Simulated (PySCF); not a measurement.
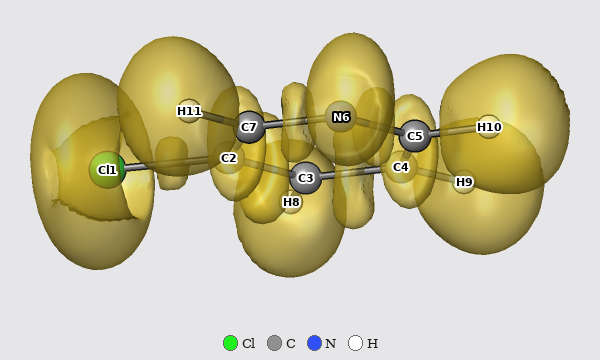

Figure 1: C$_{5}$H$_{4}$ClN. Isosurface of the ELF at 0.8 (yellow), seen from one side. Core shells and regions of very low density are left out.

Geometry: PBE0-D3(BJ)/def2-TZVP.

These are results of PySCF, PBE0/pcSseg-2, SCF density, gas phase, non-relativistic, not measurements.

```xyz
11

Cl    2.7617    0.9791    0.0951
C     1.1645    0.3332    0.0754
C     0.1191    1.0523   -0.4763
C    -1.1398    0.4767   -0.4602
C    -1.2919   -0.7816    0.1021
N    -0.2863   -1.4697    0.6312
C     0.9199   -0.9221    0.6179
H     0.2922    2.0322   -0.9034
H    -1.9915    0.9980   -0.8795
H    -2.2670   -1.2585    0.1292
H     1.7344   -1.4933    1.0526
```

**Describe the localisation domains.**

At this value the surface marks out four regions between bonded C–C atoms (shared pairs), one region between bonded C–Cl atoms (shared pairs), two regions between bonded C–N atoms (shared pairs), four regions around hydrogen nuclei, one ring or bowl of non-bonding electrons around Cl and one lobe on N, pointing away from the bonds (lone pairs).

Values along some short contacts:
C–N (1.32 Å): the ELF peaks at about 0.90 between the atoms: localised, covalent bonding. C–C (1.38 Å): the ELF peaks at about 0.95 between the atoms, as expected for localised, covalent bonding.

The PBE0/pcSseg-2 NMR shielding run behind this (11 atoms in its input) needed 46 s of wall time on one thread of Arm Neoverse V2, with a peak memory of 1.3 GiB. The host was shared with other jobs.
